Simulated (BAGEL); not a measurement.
# HF/STO-3G (density fitting with qzvpp-jkfit) run of C2H7BO (BH2(OEt))

Aim: the vertical singlet–triplet gap of C2H7BO (BH2(OEt)) at HF/STO-3G (density fitting with qzvpp-jkfit), from 2 runs. 

The calculation is run with BAGEL 1.2.2.

1 further run of the same task is left out (it didn't finish).

## Step 1: The system as given

The species is C2H7BO (11 atoms), meant as a singlet with charge 0. As SMILES, `[H]B([H])OCC`. The coordinates come from a GFN2-xTB relaxation. This is one conformer, not always the lowest.

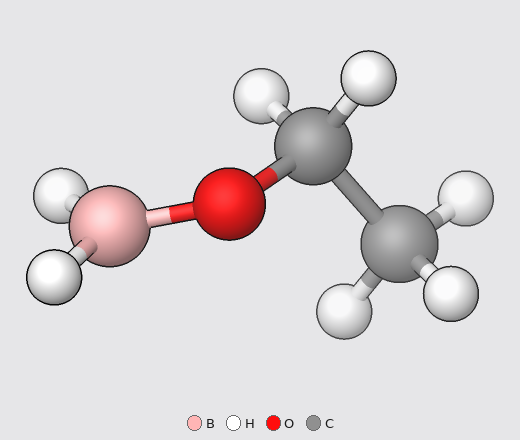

The structure, seen from a chosen angle (boron pink, hydrogen white, oxygen red, carbon grey).

## Step 2: The energy at HF/STO-3G (density fitting with qzvpp-jkfit)

Input file job.json:

```json
{ "bagel" : [

{
  "title" : "molecule",
  "basis" : "sto-3g",
  "df_basis" : "qzvpp-jkfit",
  "angstrom" : "true",
  "geometry" : [
    { "atom" : "B", "xyz" : [       0.896900,       1.425140,      -0.951480 ] },
    { "atom" : "H", "xyz" : [       1.980190,       1.037980,      -0.673950 ] },
    { "atom" : "H", "xyz" : [       0.716970,       2.208590,      -1.803920 ] },
    { "atom" : "O", "xyz" : [      -0.186370,       1.015150,      -0.316460 ] },
    { "atom" : "C", "xyz" : [      -0.193750,       0.056680,       0.717520 ] },
    { "atom" : "C", "xyz" : [      -0.699100,      -1.283870,       0.195040 ] },
    { "atom" : "H", "xyz" : [       0.813470,      -0.061360,       1.137580 ] },
    { "atom" : "H", "xyz" : [      -0.863710,       0.431950,       1.499810 ] },
    { "atom" : "H", "xyz" : [      -0.732350,      -2.008520,       1.003870 ] },
    { "atom" : "H", "xyz" : [      -1.696180,      -1.170730,      -0.222880 ] },
    { "atom" : "H", "xyz" : [      -0.036080,      -1.651000,      -0.585120 ] }
  ]
},

{ "title" : "hf" },

{ "title" : "print", "file" : "orbitals.molden", "orbitals" : "true" }

]}
```

Launch:

```
$ BAGEL_NUM_THREADS=1 BAGEL job.json > job.out
```

Log:

```text
* using 1 threads per process

  ===============================================================
  ===============================================================

  *** Geometry ***

  { "atom" : "B", "xyz" : [      1.694895,      2.693124,     -1.798037 ] },
  { "atom" : "H", "xyz" : [      3.742017,      1.961498,     -1.273581 ] },
  { "atom" : "H", "xyz" : [      1.354877,      4.173630,     -3.408915 ] },
  { "atom" : "O", "xyz" : [     -0.352188,      1.918355,     -0.598023 ] },
  { "atom" : "C", "xyz" : [     -0.366134,      0.107110,      1.355916 ] },
  { "atom" : "C", "xyz" : [     -1.321108,     -2.426163,      0.368572 ] },
  { "atom" : "H", "xyz" : [      1.537236,     -0.115954,      2.149715 ] },
  { "atom" : "H", "xyz" : [     -1.632175,      0.816267,      2.834230 ] },
  { "atom" : "H", "xyz" : [     -1.383941,     -3.795553,      1.897039 ] },
  { "atom" : "H", "xyz" : [     -3.205316,     -2.212359,     -0.421182 ] },
  { "atom" : "H", "xyz" : [     -0.068181,     -3.119938,     -1.105717 ] },

  Number of auxiliary basis functions:      428

  Since a DF basis is specified, we compute 2- and 3-index integrals:
    o Being stored without compression. Storage requirement is 0.002 GB

  Number of basis functions:       27
  Number of electrons      :       32

    * METHOD: MOLECULE                             0.09

  *** RHF ***

  === Nuclear Repulsion ===
   119.0190877710

      * DIIS with orbital gradients will be used.

  === RHF iteration (sto-3g) ===
      0       -177.09196971          0.01514645           0.01
      1       -177.14425183          0.00482994           0.01
      2       -177.14900451          0.00116227           0.01
      3       -177.14939216          0.00014064           0.01
      4       -177.14939822          0.00003668           0.01
      5       -177.14939878          0.00000773           0.01
      6       -177.14939881          0.00000171           0.01
      7       -177.14939881          0.00000053           0.01
      8       -177.14939881          0.00000015           0.01
      9       -177.14939881          0.00000004           0.01
     10       -177.14939881          0.00000001           0.01
     11       -177.14939881          0.00000000           0.01
    * SCF iteration converged.

    * Permanent dipole moment:
           (    0.050553,     0.511065,    -0.482801) a.u.

    * METHOD: HF                                   0.14

    * METHOD: PRINT                                0.00

  ===============================================================
```

Run time: 0.44 s. Hardware: 1 thread of AMD EPYC 9R45 (Zen 5), shared host.

## Step 3: The triplet, same level

Input file calc.json:

```json
{ "bagel" : [

{
  "title" : "molecule",
  "basis" : "sto-3g",
  "df_basis" : "qzvpp-jkfit",
  "angstrom" : true,
  "geometry" : [
    { "atom" : "B", "xyz" : [       0.896900,       1.425140,      -0.951480 ] },
    { "atom" : "H", "xyz" : [       1.980190,       1.037980,      -0.673950 ] },
    { "atom" : "H", "xyz" : [       0.716970,       2.208590,      -1.803920 ] },
    { "atom" : "O", "xyz" : [      -0.186370,       1.015150,      -0.316460 ] },
    { "atom" : "C", "xyz" : [      -0.193750,       0.056680,       0.717520 ] },
    { "atom" : "C", "xyz" : [      -0.699100,      -1.283870,       0.195040 ] },
    { "atom" : "H", "xyz" : [       0.813470,      -0.061360,       1.137580 ] },
    { "atom" : "H", "xyz" : [      -0.863710,       0.431950,       1.499810 ] },
    { "atom" : "H", "xyz" : [      -0.732350,      -2.008520,       1.003870 ] },
    { "atom" : "H", "xyz" : [      -1.696180,      -1.170730,      -0.222880 ] },
    { "atom" : "H", "xyz" : [      -0.036080,      -1.651000,      -0.585120 ] }
  ]
},

{ "title" : "uhf", "nopen" : 2 },

{ "title" : "print", "file" : "orbitals.molden", "orbitals" : true }

]}
```

Launch:

```
$ BAGEL_NUM_THREADS=1 BAGEL calc.json > calc.out
```

Log:

```text
* using 1 threads per process

  ===============================================================
  ===============================================================

  *** Geometry ***

  { "atom" : "B", "xyz" : [      1.694895,      2.693124,     -1.798037 ] },
  { "atom" : "H", "xyz" : [      3.742017,      1.961498,     -1.273581 ] },
  { "atom" : "H", "xyz" : [      1.354877,      4.173630,     -3.408915 ] },
  { "atom" : "O", "xyz" : [     -0.352188,      1.918355,     -0.598023 ] },
  { "atom" : "C", "xyz" : [     -0.366134,      0.107110,      1.355916 ] },
  { "atom" : "C", "xyz" : [     -1.321108,     -2.426163,      0.368572 ] },
  { "atom" : "H", "xyz" : [      1.537236,     -0.115954,      2.149715 ] },
  { "atom" : "H", "xyz" : [     -1.632175,      0.816267,      2.834230 ] },
  { "atom" : "H", "xyz" : [     -1.383941,     -3.795553,      1.897039 ] },
  { "atom" : "H", "xyz" : [     -3.205316,     -2.212359,     -0.421182 ] },
  { "atom" : "H", "xyz" : [     -0.068181,     -3.119938,     -1.105717 ] },

  Number of auxiliary basis functions:      428

  Since a DF basis is specified, we compute 2- and 3-index integrals:
    o Being stored without compression. Storage requirement is 0.002 GB

  Number of basis functions:       27
  Number of electrons      :       32

    * METHOD: MOLECULE                             0.09

  *** Open-shell HF ***

  === Nuclear Repulsion ===
   119.0190877710

      * DIIS with orbital gradients will be used.

  === UHF iteration (sto-3g) ===
      0       -176.72016455          0.04122474           0.02
      1       -176.85624883          0.01972289           0.02
      2       -176.88819104          0.00789156           0.02
      3       -176.89687562          0.00488511           0.02
      4       -176.90267437          0.00172578           0.02
      5       -176.90349129          0.00118865           0.02
      6       -176.90407638          0.00071332           0.02
      7       -176.90429917          0.00063098           0.02
      8       -176.90448246          0.00059954           0.02
      9       -176.90478891          0.00056356           0.02
     10       -176.90528421          0.00051416           0.02
     11       -176.90617942          0.00041712           0.02
     12       -176.90644654          0.00032038           0.02
     13       -176.90687874          0.00045684           0.02
     14       -176.90689561          0.00032146           0.02
     15       -176.90692155          0.00016200           0.02
     16       -176.90692357          0.00004833           0.02
     17       -176.90692689          0.00002888           0.02
     18       -176.90692756          0.00000794           0.02
     19       -176.90692779          0.00000136           0.02
     20       -176.90692779          0.00000043           0.02
     21       -176.90692779          0.00000014           0.02
     22       -176.90692779          0.00000006           0.02
     23       -176.90692779          0.00000003           0.02
     24       -176.90692779          0.00000001           0.02
     25       -176.90692779          0.00000001           0.02
    * SCF iteration converged.

    * S^2 (UHF) is 2.0178

    * Permanent dipole moment:
           (    1.265896,     1.359782,    -1.451720) a.u.

    * METHOD: UHF                                  0.47

    * METHOD: PRINT                                0.00

  ===============================================================
```

It took 0.76 s on 1 thread of AMD EPYC 9R45 (Zen 5), shared host.

## Step 4: What came out

Level: HF/STO-3G (density fitting with qzvpp-jkfit).

| quantity | value |
| --- | --- |
| singlet: total energy | -177.14940 Eh |
| singlet: dipole moment | 1.79 D |
| singlet: HOMO energy | -10.10 eV |
| singlet: LUMO energy | 8.63 eV |
| singlet: HOMO–LUMO gap | 18.73 eV |
| triplet: total energy | -176.90693 Eh |
| triplet: dipole moment | 5.99 D |
| triplet: ⟨S²⟩ | 2.018 |
| vertical energy of the triplet above the singlet | 6.598 eV |

What this shows: At this shape the triplet lies 6.60 eV (637 kJ/mol) above the singlet. In a minimal basis such a difference can be off by several eV, whatever the method.
